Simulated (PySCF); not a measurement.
# C₃H₉NP₂Si: runs on many settings, part 2 of 2

PySCF 2.14.0. Atoms count from 0.

### Step 4. J couplings: HF/6-31++G** in tetrahydrofuran

The job: settings as JSON, then the geometry in Å.

```
{"job": {"kind": "j", "xc": "HF", "basis": "6-31++G**", "solvent": "tetrahydrofuran", "scf": {"aux": "def2-universal-jkfit"}}, "charge": 0, "multiplicity": 1}
N     -0.421011     1.915658    -2.035625
C     -0.336883     1.828492    -0.897033
C     -0.235310     1.648010     0.516353
P     -0.381033    -0.163426     0.995278
Si    -2.141137    -0.793848    -0.257993
C      0.988847    -0.843170    -0.068869
P      2.609368    -0.273461     0.659898
H     -1.032991     2.194656     1.027974
H      0.735838     2.011477     0.870972
H     -2.434488    -2.157188     0.183915
H     -3.233599     0.115181     0.085193
H     -1.883824    -0.778542    -1.696298
H      0.905737    -0.480858    -1.098179
H      0.925003    -1.933985    -0.062910
H      2.527783    -1.084998     1.788691
H      3.400099    -1.195054    -0.022778
```

Level: HF/6-31++G** indirect spin-spin coupling, non-relativistic, IEF-PCM tetrahydrofuran.

The log of the run:

```text
final grid: 128744 points
cycle   1  E = -1143.5246830109  dE =  9.497e-01  |g| = 5.739e-01  |ddm| = 5.086e+00
cycle   2  E = -1143.6107828895  dE = -8.610e-02  |g| = 4.110e-01  |ddm| = 2.554e+00
cycle   3  E = -1143.6484038464  dE = -3.762e-02  |g| = 8.376e-02  |ddm| = 1.468e+00
cycle   4  E = -1143.6516870447  dE = -3.283e-03  |g| = 2.164e-02  |ddm| = 4.706e-01
cycle   5  E = -1143.6518814531  dE = -1.944e-04  |g| = 6.118e-03  |ddm| = 1.244e-01
cycle   6  E = -1143.6519045887  dE = -2.314e-05  |g| = 2.036e-03  |ddm| = 7.083e-02
cycle   7  E = -1143.6519067948  dE = -2.206e-06  |g| = 5.983e-04  |ddm| = 2.244e-02
cycle   8  E = -1143.6519069840  dE = -1.892e-07  |g| = 1.667e-04  |ddm| = 5.829e-03
cycle   9  E = -1143.6519070068  dE = -2.289e-08  |g| = 6.270e-05  |ddm| = 1.685e-03
cycle  10  E = -1143.6519070114  dE = -4.584e-09  |g| = 3.057e-05  |ddm| = 5.443e-04
cycle  11  E = -1143.6519070128  dE = -1.329e-09  |g| = 1.246e-05  |ddm| = 1.722e-04
cycle  12  E = -1143.6519070130  dE = -2.310e-10  |g| = 4.901e-06  |ddm| = 5.892e-05
converged SCF energy = -1143.6519070130

Indirect spin-spin couplings (Hz)
  i      j    bonds     total        FC       PSO       DSO        SD
  0 N    1 C    1    -74.827   -60.629    -2.731    -0.020   -11.446
  0 N    2 C    2     11.878    11.589     0.377     0.058    -0.146
  0 N    3 P    3     -4.216    -4.174     0.474     0.031    -0.548
  0 N    5 C    4     -0.260    -0.280     0.020    -0.003     0.002
  0 N    6 P    5      0.166     0.156    -0.001     0.015    -0.003
  0 N    7 H    3    -12.826   -12.886    -0.324     0.187     0.196
  0 N    8 H    3    -12.794   -12.837    -0.325     0.179     0.189
  0 N   11 H    5     -0.657    -0.636     0.072    -0.114     0.022
  1 C    2 C    1    112.425   114.096    -1.966     0.295         -
  1 C    3 P    2    -19.641   -17.838    -0.308     0.092    -1.586
  1 C    4 Si   3     -3.976    -3.989     0.024    -0.043     0.032
  1 C    5 C    3      1.578     1.537    -0.039     0.080         -
  1 C    6 P    4     -0.767    -0.802     0.027     0.031    -0.024
  1 C    7 H    2    -38.709   -38.583    -0.174     0.048         -
  1 C    8 H    2    -38.521   -38.409    -0.194     0.083         -
  1 C    9 H    4     -0.541    -0.322     0.053    -0.271         -
  1 C   11 H    4      0.189     0.117    -0.182     0.254         -
  1 C   13 H    4     -0.730    -0.685     0.124    -0.169         -
  1 C   15 H    5     -0.218    -0.118     0.043    -0.143         -
  2 C    3 P    1     37.318    29.395     0.578     0.264     7.080
  2 C    4 Si   2      2.641     2.521     0.069    -0.009     0.060
  2 C    5 C    2     -0.831    -0.840    -0.039     0.047         -
  2 C    6 P    3      8.252     8.284    -0.132     0.047     0.053
  2 C    7 H    1    196.478   194.691     0.834     0.953         -
  2 C    8 H    1    198.823   197.049     0.780     0.994         -
  2 C    9 H    3      6.692     6.980     0.060    -0.348         -
  2 C   10 H    3      0.482     0.408    -0.040     0.114         -
  2 C   11 H    3      1.185     1.221     0.013    -0.049         -
  2 C   12 H    3      4.062     3.879    -0.026     0.209         -
  2 C   13 H    3      8.451     8.637     0.176    -0.362         -
  2 C   14 H    4     -0.618    -0.522     0.034    -0.130         -
  2 C   15 H    4      0.318     0.523     0.085    -0.289         -
  3 P    4 Si   1    -69.732   -64.214     5.144    -0.098   -10.563
  3 P    5 C    1     54.431    48.601    -1.364     0.270     6.925
  3 P    6 P    2     33.794    34.539    -0.779     0.051    -0.017
  3 P    7 H    2     -9.701   -10.157     0.235     0.009     0.211
  3 P    8 H    2    -14.070   -14.382     0.091     0.038     0.184
  3 P    9 H    2     26.150    26.397    -0.296    -0.080     0.129
  3 P   10 H    2      9.805    10.013    -0.267    -0.113     0.173
  3 P   11 H    2     -1.582    -1.366    -0.212    -0.257     0.253
  3 P   12 H    2    -22.723   -21.629    -0.753     0.010    -0.351
  3 P   13 H    2     -4.953    -5.476     0.131     0.023     0.368
  3 P   14 H    3      5.251     5.362    -0.234     0.221    -0.099
  3 P   15 H    3     36.352    36.943    -0.162    -0.526     0.097
  4 Si   5 C    2      2.839     2.689     0.109    -0.021     0.063
  4 Si   6 P    3    -15.542   -15.215    -0.110     0.059    -0.275
  4 Si   7 H    3     -0.572    -0.613    -0.014     0.001     0.053
  4 Si   8 H    3     -9.334    -9.431    -0.175     0.265     0.008
  4 Si   9 H    1   -201.136  -201.574     0.728    -0.214    -0.076
  4 Si  10 H    1   -201.715  -202.143     0.744    -0.226    -0.090
  4 Si  11 H    1   -218.006  -218.421     0.814    -0.240    -0.159
  4 Si  12 H    3     -5.230    -5.200     0.027    -0.118     0.062
  4 Si  13 H    3     -0.995    -1.019     0.037    -0.067     0.054
  4 Si  15 H    4     -2.357    -2.420    -0.082     0.141     0.004
  5 C    6 P    1     61.482    52.701     0.883     0.206     7.690
  5 C    7 H    3      7.587     7.752     0.199    -0.364         -
  5 C    8 H    3      1.182     1.047    -0.007     0.142         -
  5 C    9 H    3     -0.776    -0.779     0.003     0.000         -
  5 C   10 H    3      4.742     4.998     0.059    -0.315         -
  5 C   11 H    3      3.680     3.529    -0.046     0.196         -
  5 C   12 H    1    182.439   180.536     0.830     1.073         -
  5 C   13 H    1    183.773   181.865     0.900     1.007         -
  5 C   14 H    2     -5.397    -5.550     0.076     0.076         -
  5 C   15 H    2     -5.966    -6.103     0.094     0.043         -
  6 P    7 H    4      0.444     0.570     0.312    -0.353    -0.084
  6 P    8 H    4     -4.517    -4.981     0.180     0.521    -0.237
  6 P    9 H    4     -1.197    -1.050     0.028    -0.260     0.085
  6 P   10 H    4      4.644     4.855     0.130    -0.376     0.035
  6 P   11 H    4     -1.014    -0.992     0.021    -0.197     0.155
  6 P   12 H    2     -3.517    -3.988     0.235    -0.104     0.340
  6 P   13 H    2    -22.090   -20.090    -1.160    -0.218    -0.622
  6 P   14 H    1    260.964   261.069     1.104     0.449    -1.658
  6 P   15 H    1    265.033   265.138     1.189     0.395    -1.689
  7 H    8 H    2    -40.843   -40.899     1.973    -1.917         -
  7 H    9 H    4     -1.400    -0.549     0.322    -1.173         -
  7 H   10 H    4      0.500    -0.145    -0.485     1.130         -
  7 H   11 H    4     -0.680    -0.259     0.330    -0.752         -
  7 H   12 H    4     -1.490    -1.053     0.859    -1.296         -
  7 H   14 H    5     -0.223     0.226     0.467    -0.915         -
  7 H   15 H    5     -1.002    -0.205     0.655    -1.451         -
  8 H    9 H    4      0.641     1.520     0.604    -1.483         -
  8 H   10 H    4     -1.099    -0.700     0.673    -1.072         -
  8 H   11 H    4     -0.699    -0.225     0.640    -1.114         -
  8 H   12 H    4     -0.493    -0.712     0.040     0.179         -
  8 H   13 H    4     -1.750    -1.143     0.822    -1.429         -
  8 H   15 H    5     -1.700    -0.712     0.222    -1.211         -
  9 H   10 H    2     -7.757    -6.180     0.515    -2.092         -
  9 H   11 H    2      0.355     1.854     0.458    -1.957         -
  9 H   12 H    4     -0.602    -0.251     0.156    -0.506         -
  9 H   13 H    4      0.247    -0.203    -0.370     0.820         -
  9 H   15 H    5     -0.491    -0.215     0.219    -0.495         -
 10 H   11 H    2     -0.685     0.862     0.429    -1.976         -
 10 H   12 H    4     -0.985    -0.246     0.233    -0.972         -
 10 H   13 H    4     -1.085    -0.091     0.376    -1.370         -
 10 H   14 H    5     -0.749    -0.200     0.288    -0.837         -
 11 H   12 H    4      0.667    -0.359    -0.829     1.855         -
 11 H   14 H    5     -0.245     0.191     0.312    -0.748         -
 11 H   15 H    5     -0.342    -0.190     0.199    -0.352         -
 12 H   13 H    2    -29.118   -29.432     1.883    -1.569         -
 12 H   14 H    3     14.713    15.910     1.096    -2.293         -
 12 H   15 H    3      1.718     1.640     0.169    -0.090         -
 13 H   14 H    3      6.949     6.390    -0.127     0.685         -
 13 H   15 H    3      9.246     8.718    -0.148     0.676         -
 14 H   15 H    2    -26.790   -26.444     0.509    -0.855         -
```

It took 44 s on 1 thread of Arm Neoverse V1, shared host; peak memory 0.91 GiB.

The run ended normally, but its values are not to be used for the molecule: Hartree-Fock couplings across multiple bonds can't be trusted. Its HOMO lies at -9.55 eV, against -6.13 eV in step 2 (revPBE/6-31++G**), a different level, so the two don't compare directly.

### Step 5. TDDFT and polarisability: PW91/6-311G**

Same as in step 4 but for these lines:

```diff
@@ -1,2 +1,2 @@
-{"job": {"kind": "j", "xc": "HF", "basis": "6-31++G**", "solvent": "tetrahydrofuran", "scf": {"aux": "def2-universal-jkfit"}}, "charge": 0, "multiplicity": 1}
+{"job": {"kind": "uv", "xc": "PW91", "basis": "6-311G**", "nstates": 1, "ntriplets": 0, "tda": false, "scf": {"guess": "atom"}}, "charge": 0, "multiplicity": 1}
 N     -0.421011     1.915658    -2.035625
```

With the program's defaults for keys left out, this is: TDDFT PW91/6-311G**, vertical, gas phase, core orbitals frozen in the response.

The log of the run:

```text
final grid: 128744 points
cycle   1  E = -1146.1286457649  dE =  1.518e+00  |g| = 1.381e+00  |ddm| = 3.587e+00
cycle   2  E = -1145.1575098684  dE =  9.711e-01  |g| = 2.182e+00  |ddm| = 4.281e+00
cycle   3  E = -1146.4982174000  dE = -1.341e+00  |g| = 6.530e-01  |ddm| = 3.629e+00
cycle   4  E = -1146.5772970686  dE = -7.908e-02  |g| = 3.405e-01  |ddm| = 6.602e-01
cycle   5  E = -1146.5997323520  dE = -2.244e-02  |g| = 1.353e-01  |ddm| = 3.936e-01
cycle   6  E = -1146.6041901346  dE = -4.458e-03  |g| = 3.681e-02  |ddm| = 1.695e-01
cycle   7  E = -1146.6045474689  dE = -3.573e-04  |g| = 8.066e-03  |ddm| = 4.561e-02
cycle   8  E = -1146.6045652427  dE = -1.777e-05  |g| = 2.284e-03  |ddm| = 1.173e-02
cycle   9  E = -1146.6045667237  dE = -1.481e-06  |g| = 7.055e-04  |ddm| = 3.728e-03
cycle  10  E = -1146.6045668653  dE = -1.415e-07  |g| = 1.494e-04  |ddm| = 1.059e-03
cycle  11  E = -1146.6045668708  dE = -5.489e-09  |g| = 3.930e-05  |ddm| = 1.907e-04
cycle  12  E = -1146.6045668711  dE = -3.270e-10  |g| = 2.488e-05  |ddm| = 7.207e-05
converged SCF energy = -1146.6045668711

Static polarisability (au): isotropic 112.519, principal 97.614 107.257 132.686

Singlet excitations
state   eV       nm        f      main configurations
  1   5.0945    243.4   0.01475   H->L 0.92
```

It took 35 s on 1 thread of Arm Neoverse V1, shared host; peak memory 0.88 GiB.

Frontier orbitals and where they lie:

```
orbital     eV                       atoms
 HOMO−3  -8.04   N0 28 %, C1 19 %, P3 13 %
 HOMO−2  -7.77  P3 24 %, Si4 19 %, N0 11 %
 HOMO−1  -6.63     P6 74 %, C5 6 %, P3 5 %
   HOMO  -6.22    P3 65 %, Si4 9 %, P6 6 %
   LUMO  -1.37  P3 28 %, P6 16 %, Si4 15 %
 LUMO+1  -1.21  P3 33 %, Si4 17 %, P6 10 %
 LUMO+2  -0.57  Si4 22 %, P3 21 %, C1 13 %
```

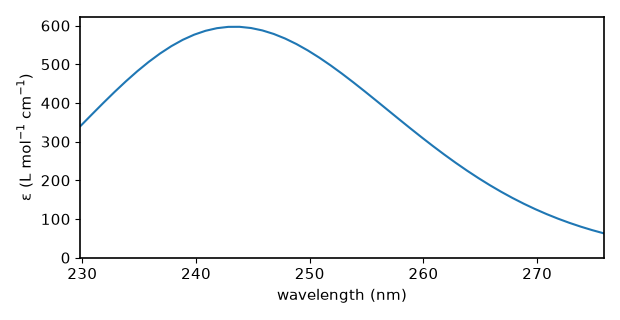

Absorption spectrum: each of the 1 states is a Gaussian band of 0.4 eV half-width at 1/e. Beyond the last state computed it falls off for lack of states.

Further results of this job:

```
           property  computed
  dipole moment (D)      2.53
polarisability (Å³)     16.67
 HOMO–LUMO gap (eV)      4.86
      −ε(HOMO) (eV)      6.22
```

### Step 6. Shielding tensors: PBE0/STO-3G in methanol

Same as in step 5 but for these lines:

```diff
@@ -1,2 +1,2 @@
-{"job": {"kind": "uv", "xc": "PW91", "basis": "6-311G**", "nstates": 1, "ntriplets": 0, "tda": false, "scf": {"guess": "atom"}}, "charge": 0, "multiplicity": 1}
+{"job": {"kind": "nmr", "xc": "PBE0", "basis": "STO-3G", "solvent": "methanol", "pop": false, "grid": 3}, "charge": 0, "multiplicity": 1}
 N     -0.421011     1.915658    -2.035625
```

With the program's defaults for keys left out, this is: GIAO PBE0/STO-3G NMR shielding, non-relativistic, IEF-PCM methanol.

The log of the run:

```text
coarse grid: 14776 points
cycle   1  E = -1132.8882110530  dE =  2.267e-01  |g| = 4.706e-01  |ddm| = 5.098e+00
cycle   2  E = -1132.7174403338  dE =  1.708e-01  |g| = 9.253e-01  |ddm| = 1.472e+00
cycle   3  E = -1132.9567052358  dE = -2.393e-01  |g| = 5.028e-02  |ddm| = 9.684e-01
cycle   4  E = -1132.9574917736  dE = -7.865e-04  |g| = 1.840e-02  |ddm| = 1.019e-01
cycle   5  E = -1132.9575906145  dE = -9.884e-05  |g| = 4.518e-03  |ddm| = 2.906e-02
cycle   6  E = -1132.9575977121  dE = -7.098e-06  |g| = 6.633e-04  |ddm| = 7.875e-03
final grid: 202072 points
cycle   7  E = -1132.9134951418  dE = -5.901e-06  |g| = 4.369e-03  |ddm| = 1.544e-02
cycle   8  E = -1132.9134941383  dE =  1.004e-06  |g| = 4.818e-03  |ddm| = 1.328e-02
cycle   9  E = -1132.9135015788  dE = -7.440e-06  |g| = 5.927e-04  |ddm| = 6.842e-03
cycle  10  E = -1132.9135016699  dE = -9.114e-08  |g| = 1.577e-04  |ddm| = 7.431e-04
cycle  11  E = -1132.9135016772  dE = -7.259e-09  |g| = 3.295e-05  |ddm| = 2.163e-04
cycle  12  E = -1132.9135016775  dE = -2.838e-10  |g| = 8.415e-06  |ddm| = 4.801e-05
converged SCF energy = -1132.9135016775

GIAO shielding tensors (ppm)
atom      isotropic    diamagn.    paramagn.     s11        s22        s33       span
  0 N       80.693     323.204    -242.511    -39.112    -22.788    303.978    343.090
  1 C      142.380     268.547    -126.167     66.327     71.604    289.209    222.882
  2 C      219.550     248.072     -28.522    207.030    222.061    229.560     22.530
  3 P      604.298     957.559    -353.262    546.048    588.408    678.436    132.388
  4 Si     590.137     872.299    -282.162    548.245    587.496    634.669     86.423
  5 C      219.682     252.696     -33.015    212.944    216.911    229.190     16.246
  6 P      666.826     954.455    -287.629    628.210    643.003    729.265    101.055
  7 H       31.158      29.801       1.357     25.654     27.407     40.415     14.761
  8 H       30.952      30.441       0.511     25.394     28.911     38.551     13.157
  9 H       31.205      32.103      -0.898     26.801     28.479     38.334     11.534
 10 H       31.180      31.999      -0.819     26.921     28.623     37.996     11.075
 11 H       31.279      34.246      -2.967     27.567     29.825     36.444      8.878
 12 H       32.291      36.594      -4.303     26.817     31.508     38.547     11.730
 13 H       32.033      34.269      -2.236     24.756     30.867     40.477     15.721
 14 H       32.186      32.429      -0.243     26.006     30.493     40.059     14.053
 15 H       32.106      31.648       0.459     26.238     29.175     40.906     14.667
```

Run time: 7.5 s. Hardware: 1 thread of Arm Neoverse V1, shared host; peak memory 0.56 GiB.

In short: σ C1 142.4, C2 219.6, C5 219.7, N0 80.7, H7 31.06, H9 31.22 ppm (means over like atoms).

### Step 7. Comparing the runs: NMR shifts

Isotropic shieldings (ppm) of some atoms, chosen among heavy atoms and hydrogens apart, means over like atoms, with basis size and wall time:

```
                    run     C1     H9    H14    N0     P3     P6    Si4  functions   time
       mPW1PW91/pcseg-1   80.5  27.94  28.91  -9.0  427.4  505.3  415.6        155   20 s
PBE0/STO-3G in methanol  142.4  31.22  32.15  80.7  604.3  666.8  590.1         56  7.5 s
```

### Step 8. Summary of results

The summary covers parts 1 to 2.

| quantity | value |
| --- | --- |
| largest coupling of the table (revPBE/6-31++G**) | 1J(Si,H) Si4–H9, -178.3 Hz (mean over like pairs) |
| 13C shifts against TMS (mPW1PW91/pcseg-1) | 115.9, 10.8, 10.2 ppm |
| 1H shifts against TMS (mPW1PW91/pcseg-1, means over atoms taken as alike) | 3.98, 3.00, 2.81, 2.26 ppm |
| 15N shifts against NH3 (mPW1PW91/pcseg-1) | 278.7 ppm |
| 31P shifts against PH3 (mPW1PW91/pcseg-1) | 174.2, 96.2 ppm |
| 29Si shifts against TMS (mPW1PW91/pcseg-1) | -76.1 ppm |
| lowest singlet (PW91/6-311G**) | 5.09 eV (243 nm), f = 0.015 |
| range of the shielding of P3 | 427.4 to 604.3 ppm |
| property runs in this session | 5, of which 0 failed and 2 gave unsound results |

What this shows: Single values in the summary come from the first sound run of each kind (revPBE/6-31++G**; mPW1PW91/pcseg-1; PW91/6-311G**), which need not be the best level. In the run at revPBE/6-31++G**, the largest coupling of the table is Si4–H9 (mean over like pairs), -178.3 Hz, of which the Fermi-contact term gives -178.3 Hz. Couplings across rotatable bonds belong to this one conformer; where others are populated, the observed values are averages. At mPW1PW91/pcseg-1: The largest span, 458 ppm, is at N0, where the paramagnetic term is -347 ppm. The first singlet state (HOMO→LUMO 0.92) lies at 5.09 eV and is weak. Across the 2 runs the shielding of P3 moves most, between 427.4 (mPW1PW91/pcseg-1) and 604.3 ppm (PBE0/STO-3G in methanol). A minimal basis is unusable for shieldings, so that end is no result. Couplings from bases without tight functions are rough.
